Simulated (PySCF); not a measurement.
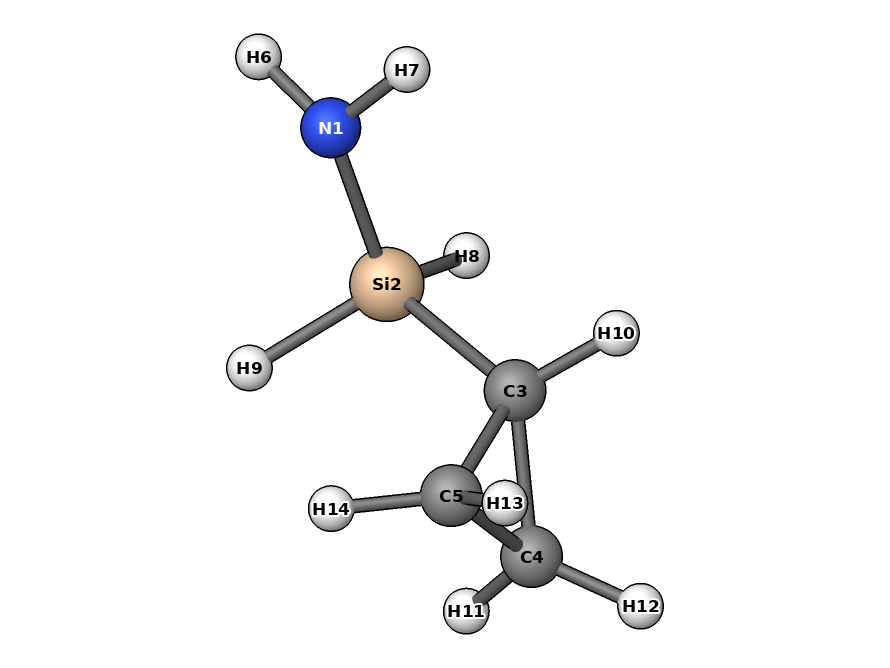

The questions are on isotropic NMR shieldings of the H atoms. Geometry: an end point of a reaction path computed with GFN2-xTB. Properties computed with GIAO PBE0/pcSseg-1 NMR shielding, non-relativistic, gas phase (PySCF 2.14.0).

Give the isotropic NMR shieldings of the H atoms atom by atom.

```tsv
atom	σ (ppm)
H6	31.82
H7	31.64
H8	26.43
H9	27.67
H10	31.94
H11	31.56
H12	31.13
H13	30.99
H14	31.26
```

Cost: the PBE0/pcSseg-1 NMR shielding run behind this (14 atoms in its input) needed 8 s on one thread of Intel Xeon 6975P-C, with a peak memory of 0.68 GiB. The host was shared with other jobs.
